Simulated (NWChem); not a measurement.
**Polarizability calculation of SiH3O2 (part 1 of 2)**

- system: SiH3O2, multiplicity 2
- method: B3LYP/def2-SVP, UKS (NWChem 7.3.0)

The geometry comes from this level: PBE0-D4/def2-TZVP.

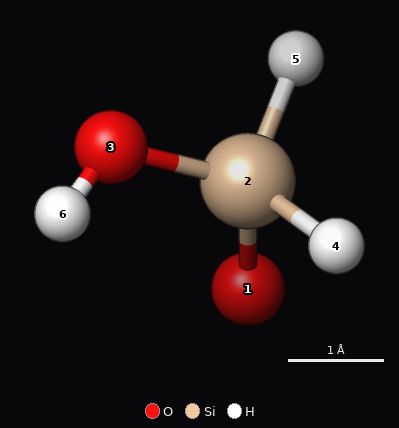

**Figure 1.** The structure (ball-and-stick view, seen at a tilt; atoms are numbered from 1 in the order of the input). Bond lengths as drawn: H–O 0.96 Å, H–Si 1.48 to 1.49 Å and O–Si 1.63 to 1.65 Å.

**Key numbers**

```tsv
quantity	value
outcome	converged
total energy	−441.542858 hartree
basis functions	61
⟨S²⟩	0.754
dipole moment	1.68 D
hardware	1 thread of Intel Xeon (Sapphire Rapids), 16 GiB of memory available, shared host
wall time	41 s
peak memory	0.11 GiB
```

**Input file**
```
start work
title "H3O2Si B3LYP"
memory stack 880 mb heap 220 mb global 1100 mb

geometry noautosym nocenter noautoz
O    -1.671900   -0.490300    0.111200
Si   -0.205500    0.160400   -0.263400
O     0.949700    0.110200    0.888500
H     0.117000   -0.700300   -1.441700
H    -0.353500    1.594200   -0.594000
H     1.206400   -0.738300    1.253100
end

basis spherical bse
O library def2-SVP
Si library def2-SVP
H library def2-SVP
end

dft
xc b3lyp
mult 2
grid fine
convergence energy 1e-08
maxiter 100
mulliken
noprint "final vectors analysis"
end

property
response 1 0
end

task dft property
```

Run as:
```bash
nwchem work.nw > work.out
```

**Log**
```
Northwest Computational Chemistry Package (NWChem) 7.3.0
             --------------------------------------------------------

           Job information
           ---------------

    nwchem branch   = 7.3.0
    use scalapack   = T
    input           = work.nw
    prefix          = work.
    data base       = ./work.db
    status          = startup
    nproc           =        1

           Memory information
           ------------------

    heap     =     28835836 doubles =      220.0 Mbytes
    stack    =    115343361 doubles =      880.0 Mbytes
    global   =    144179200 doubles =     1100.0 Mbytes (distinct from heap & stack)
    total    =    288358397 doubles =     2200.0 Mbytes
    verify   = yes
    hardfail = no

           Directory information
           ---------------------

  0 permanent = .
  0 scratch   = .

                                NWChem Input Module
                                -------------------

                                   H3O2Si B3LYP
                                   ------------

 Scaling coordinates for geometry "geometry" by  1.889725989
 (inverse scale =  0.529177249)

                             Geometry "geometry" -> ""
                             -------------------------

 Output coordinates in angstroms (scale by  1.889725989 to convert to a.u.)

  No.       Tag          Charge          X              Y              Z
 ---- ---------------- ---------- -------------- -------------- --------------
    1 O                    8.0000    -1.67190000    -0.49030000     0.11120000
    2 Si                  14.0000    -0.20550000     0.16040000    -0.26340000
    3 O                    8.0000     0.94970000     0.11020000     0.88850000
    4 H                    1.0000     0.11700000    -0.70030000    -1.44170000
    5 H                    1.0000    -0.35350000     1.59420000    -0.59400000
    6 H                    1.0000     1.20640000    -0.73830000     1.25310000

      Atomic Mass
      -----------

      O                 15.994910
      Si                27.976930
      H                  1.007825

 Effective nuclear repulsion energy (a.u.)     110.7352641470

            Nuclear Dipole moment (a.u.)
            ----------------------------
        X                 Y               Z
 ---------------- ---------------- ----------------
   -14.5219773044    -1.2086687423     6.6658194521

            XYZ format geometry
            -------------------
     6
 geometry
 O                    -1.67190000    -0.49030000     0.11120000
 Si                   -0.20550000     0.16040000    -0.26340000
 O                     0.94970000     0.11020000     0.88850000
 H                     0.11700000    -0.70030000    -1.44170000
 H                    -0.35350000     1.59420000    -0.59400000
 H                     1.20640000    -0.73830000     1.25310000

 ==============================================================================
                                internuclear distances
 ------------------------------------------------------------------------------
       center one      |      center two      | atomic units |  angstroms
 ------------------------------------------------------------------------------
    2 Si               |   1 O                |     3.11321  |     1.64744
    3 O                |   2 Si               |     3.08430  |     1.63214
    4 H                |   2 Si               |     2.82399  |     1.49439
    5 H                |   2 Si               |     2.79461  |     1.47885
    6 H                |   3 O                |     1.81136  |     0.95853
 ------------------------------------------------------------------------------
                         number of included internuclear distances:          5
 ==============================================================================

 ==============================================================================
                                 internuclear angles
 ------------------------------------------------------------------------------
        center 1       |       center 2       |       center 3       |  degrees
 ------------------------------------------------------------------------------
    1 O                |   2 Si               |   3 O                |   117.22
    1 O                |   2 Si               |   4 H                |    98.27
    1 O                |   2 Si               |   5 H                |   110.16
    3 O                |   2 Si               |   4 H                |   112.71
    3 O                |   2 Si               |   5 H                |   104.98
    4 H                |   2 Si               |   5 H                |   113.81
    2 Si               |   3 O                |   6 H                |   119.03
 ------------------------------------------------------------------------------
                            number of included internuclear angles:          7
 ==============================================================================

                      Basis "ao basis" -> "" (spherical)
                      -----
  [basis functions not shown]

 Summary of "ao basis" -> "" (spherical)
 ------------------------------------------------------------------------------
       Tag                 Description            Shells   Functions and Types
 ---------------- ------------------------------  ------  ---------------------
 O                          def2-SVP                 6       14   3s2p1d
 Si                         def2-SVP                 8       18   4s3p1d
 H                          def2-SVP                 3        5   2s1p

                              NWChem Property Module
                              ----------------------

                                   H3O2Si B3LYP

                                 NWChem DFT Module
                                 -----------------

                                   H3O2Si B3LYP

 Summary of "ao basis" -> "ao basis" (spherical)
 ------------------------------------------------------------------------------
       Tag                 Description            Shells   Functions and Types
 ---------------- ------------------------------  ------  ---------------------
 O                          def2-SVP                 6       14   3s2p1d
 Si                         def2-SVP                 8       18   4s3p1d
 H                          def2-SVP                 3        5   2s1p

  Caching 1-el integrals
  itol2e modified to match energy
  convergence criterion.
  tol_rho modified to match energy
  convergence criterion.

            General Information
            -------------------
          SCF calculation type: DFT
          Wavefunction type:  spin polarized.
          No. of atoms     :     6
          No. of electrons :    33
           Alpha electrons :    17
            Beta electrons :    16
          Charge           :     0
          Spin multiplicity:     2
          Use of symmetry is: off; symmetry adaption is: off
          Maximum number of iterations: 100
          AO basis - number of functions:    61
                     number of shells:    29
          Convergence on energy requested:  1.00D-08
          Convergence on density requested:  1.00D-05
          Convergence on gradient requested:  5.00D-04

              XC Information
              --------------
                         B3LYP Method XC Potential
                     Hartree-Fock (Exact) Exchange  0.200
                        Slater Exchange Functional  0.800 local
                    Becke 1988 Exchange Functional  0.720 non-local
              Lee-Yang-Parr Correlation Functional  0.810
                  VWN I RPA Correlation Functional  0.190 local

             Grid Information
             ----------------
          Grid used for XC integration:  fine
          Radial quadrature: Mura-Knowles
          Angular quadrature: Lebedev.
          Tag              B.-S. Rad. Rad. Pts. Rad. Cut. Ang. Pts.
          ---              ---------- --------- --------- ---------
          O                   0.60       70           9.0       590
          Si                  1.10      123           8.0       770
          H                   0.35       60          10.0       590
          Grid pruning is: on
          Number of quadrature shells:   443
          Spatial weights used:  Erf1

          Convergence Information
          -----------------------
          Convergence aids based upon iterative change in
          total energy or number of iterations.
          Levelshifting, if invoked, occurs when the
          HOMO/LUMO gap drops below (HL_TOL):  1.00D-02
          DIIS, if invoked, will attempt to extrapolate
          using up to (NFOCK): 10 stored Fock matrices.

                    Damping( 0%)  Levelshifting(0.5)       DIIS
                  --------------- ------------------- ---------------
          dE  on:    start            ASAP                start
          dE off:    2 iters        100 iters           100 iters

      Screening Tolerance Information
      -------------------------------
          Density screening/tol_rho:  1.00D-11
          AO Gaussian exp screening on grid/accAOfunc:  18
          CD Gaussian exp screening on grid/accCDfunc:  20
          XC Gaussian exp screening on grid/accXCfunc:  20
          Schwarz screening/accCoul:  1.00D-09

      Superposition of Atomic Density Guess
      -------------------------------------

 Sum of atomic energies:        -439.61868910

      Non-variational initial energy
      ------------------------------

 Total energy =    -440.178338
 1-e energy   =    -827.969645
 2-e energy   =     277.056043
 HOMO         =      -0.359621
 LUMO         =       0.074866

   Time after variat. SCF:      0.1

     ---------------------------------------------
      Total Density - Mulliken Population Analysis
     ---------------------------------------------
```
